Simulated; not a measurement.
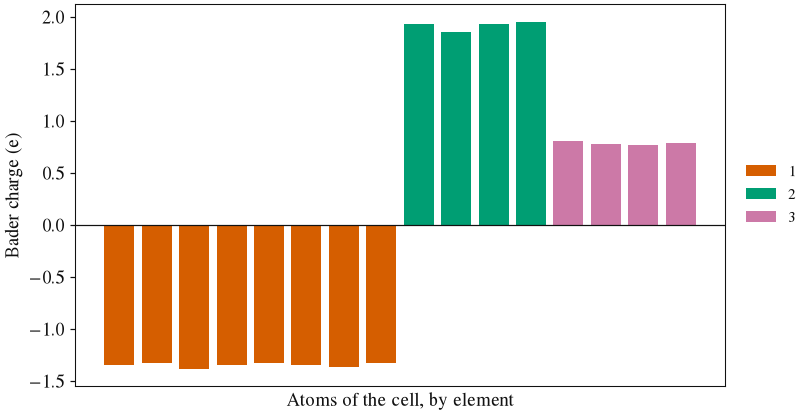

Bader charges of the atoms (positive: electrons lost).

System: RbGdO2 (amorphous cell), 16 atoms in the cell; a = 7.00 Å, b = 7.00 Å, c = 7.00 Å, α = 90.00°, β = 90.00°, γ = 90.00°.

Method: DFT PBEsol, scalar-relativistic, plane waves, PAW, spin-polarised, 2×2×2 k mesh, 420 eV cutoff.

Which number is which element?

1 is O; 2 is Gd; 3 is Rb. The Bader charges are Gd from +1.85 to +1.95 e, Rb +0.78 e and O from −1.38 to −1.33 e.

The run may have settled in a state above the lowest, so this need not be the ground state. Spin-orbit coupling is left out, which matters for Gd.

The PBEsol single point behind this (16 atoms in its input) took 28 s of wall time on 8 threads of Arm Neoverse V1, with a peak memory of 2.3 GiB. The host was shared, and the program was a development build.
